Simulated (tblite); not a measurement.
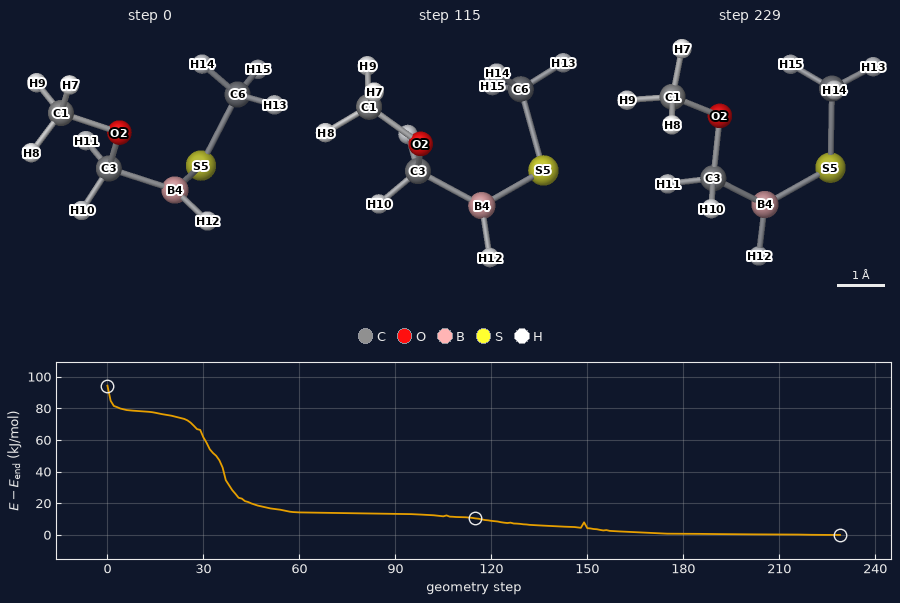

Frames of a relaxation of C3H9BOS, marked on the history of the run. The picture is a ball-and-stick view, seen from a free direction.

All numbers below come from tblite 0.8.0, GFN2-xTB geometry optimisation, gas phase. 

Question: What happens along the run?

Answer: After 229 geometry steps the energy has fallen by 94.4 kJ/mol. H12 moves most after the best rigid fit: 1.97 Å. Largest moves by element: H 1.97 Å, S 0.89 Å, O 0.86 Å, C 0.70 Å, B 0.61 Å. Near-neighbour distances that change, for instance: B4–S5 1.898 → 1.747 Å, C6–H14 1.116 → 1.083 Å, C6–H15 1.110 → 1.083 Å, C1–H7 1.114 → 1.089 Å. Bond angles that change, for instance: B4–S5–C6 93.7° → 107.9°, O2–C3–B4 107.4° → 116.9°, C3–B4–S5 119.9° → 129.4°. Groups turn about S5–C6 by about 120°, C3–B4 by about 120°, B4–S5 by about 90°. From step 0 to 115: H15 moves most (1.46 Å), energy −83.9 kJ/mol. From step 115 to 229: H7 moves most (1.57 Å), energy −10.5 kJ/mol.

Cost: the GFN2-xTB geometry optimisation behind this (15 atoms in its input) needed 2 s on one thread of Arm Neoverse N1, with a peak memory of 0.18 GiB. The host was shared, so the time is rough.
